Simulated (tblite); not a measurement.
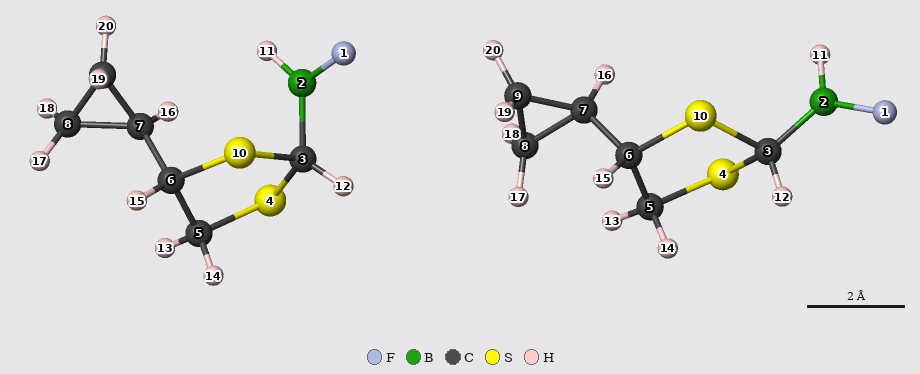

Two geometries of C$_{6}$H$_{10}$BFS$_{2}$, drawn at one scale. One is the start of a relaxation, the other its converged end. A ball-and-stick model, seen face on.

Theory: GFN2-xTB geometry optimisation, gas phase in tblite 0.8.0. 

> Which of the two is the end point?

The left one is the relaxed one. After 144 geometry steps the energy has fallen by 1.042 eV. F1 moves most after the best rigid fit: 2.09 Å. Largest moves by element: F 2.09 Å, H 1.94 Å, B 1.35 Å, C 1.02 Å, S 0.80 Å. Some distances before and after: B2–S10 2.841 → 2.293 Å, F1–B2 1.467 → 1.327 Å, C6–S10 1.806 → 1.851 Å, C8–H17 1.115 → 1.080 Å. Among the angles between lasting bonds that change: B2–C3–S10 112.9° → 83.9°, S4–C3–S10 98.1° → 109.9°, C3–S10–C6 105.0° → 96.7°. Among other motions, torsion angles change about C3–S10 by about 40°, C6–C7 by about 40°, C3–S4 by about 40°.

Cost: the GFN2-xTB geometry optimisation behind this (20 atoms in its input) took 1.4 s on one thread of Arm Neoverse V1, with a peak memory of 0.18 GiB. The host was shared with other jobs, which can slow a run.
